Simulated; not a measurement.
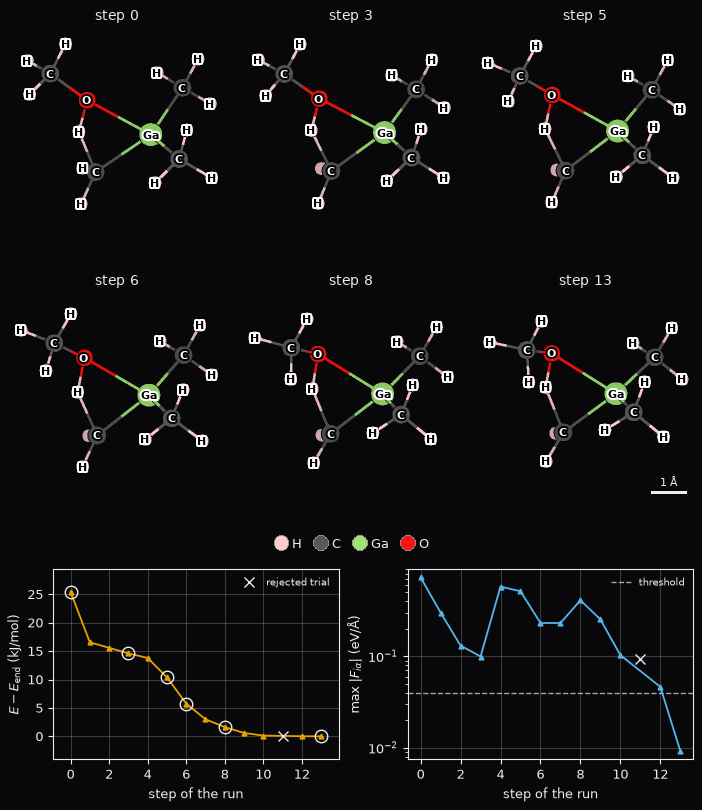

Frames of a constrained relaxation of C4H12GaO (multiplicity 2), marked on the history of the run. A ball-and-stick model, seen from a free direction.

The reaction that was planned forms H1–O6 and breaks H1–C2 (atoms numbered from 1 in input order).

Method: UKS PBE0-D4/def2-SVP.

The input:
```yaml
crystal:
  periodic: [false, false, false]
  atoms:
    - {symbol: H, position_ang: [0.681700, -1.170900, 0.084600]}
    - {symbol: C, position_ang: [-0.373400, -1.720300, 0.961600]}
    - {symbol: Ga, position_ang: [-0.801100, 0.219300, 0.402500]}
    - {symbol: C, position_ang: [-2.068800, 0.462300, -1.172500]}
    - {symbol: C, position_ang: [-0.322800, 1.683800, 1.733300]}
    - {symbol: O, position_ang: [1.083800, -0.318100, -0.508000]}
    - {symbol: C, position_ang: [2.288600, -0.481400, -1.209100]}
    - {symbol: H, position_ang: [0.086700, -1.999300, 1.909800]}
    - {symbol: H, position_ang: [-0.788400, -2.605400, 0.479200]}
    - {symbol: H, position_ang: [-1.714600, 1.263300, -1.827800]}
    - {symbol: H, position_ang: [-2.136400, -0.450800, -1.770300]}
    - {symbol: H, position_ang: [-3.080500, 0.727200, -0.855900]}
    - {symbol: H, position_ang: [-0.117800, 2.626500, 1.217000]}
    - {symbol: H, position_ang: [-1.128400, 1.873800, 2.447600]}
    - {symbol: H, position_ang: [0.570100, 1.415600, 2.305300]}
    - {symbol: H, position_ang: [2.191100, -1.247300, -1.985400]}
    - {symbol: H, position_ang: [3.102900, -0.751900, -0.529200]}
    - {symbol: H, position_ang: [2.527300, 0.473400, -1.682600]}
basis:
  gaussian: {orbitals: def2-SVP}
magnetization: {spin_polarized: true, initial_magnetization: 1}
hamiltonian: {xc: pbe0, dispersion: d4}
relax: {f_tol: 0.04, max_steps: 150, escape_saddle: false, constraints: [{distance: [0, 5]}, {distance: [0, 1]}]}
```

Launched with:
```bash
dft run in.yaml --threads 4 --pin off --events-out ev --progress --plain --max-ram 66560MiB --backend cuda --devices 0, --max-vram 37GiB
```

### What happens along the run?

Over 12 accepted moves (13 points after the start) the energy falls by 25.4 kJ/mol. The largest force component left free by the constraints goes from 0.73 to 0.0093 eV/Å. The line search rejected the trial step at point 11 of the run, counted from 0. The largest move after the best rigid fit is that of H16, 1.11 Å. By element the largest moves are H 1.11 Å, O 0.59 Å, C 0.51 Å, Ga 0.20 Å. Among the contacts that change: Ga3–C4 2.036 → 1.973 Å, C2–Ga3 2.063 → 2.040 Å, Ga3–O6 2.161 → 2.176 Å, C2–H8 1.090 → 1.101 Å. Among the angles between lasting bonds that change: Ga3–O6–C7 171.1° → 123.3°, H1–O6–C7 119.1° → 112.1°, Ga3–C4–H12 112.4° → 110.2°. From step 0 to 3: H17 moves most (0.15 Å), energy −10.8 kJ/mol. From step 3 to 5: H16 moves most (0.31 Å), energy −4.20 kJ/mol. From step 5 to 6: H16 moves most (0.20 Å), energy −4.61 kJ/mol. From step 6 to 8: H16 moves most (0.40 Å), energy −4.14 kJ/mol. From step 8 to 13: H17 moves most (0.15 Å), energy −1.63 kJ/mol.

Time and hardware: the PBE0-D4/def2-SVP run behind this (18 atoms in its input) took 21 s (wall time) on one NVIDIA H100 GPU, with 4 threads of AMD EPYC 7R13. The host and GPU were shared with other jobs. The program was a development build.
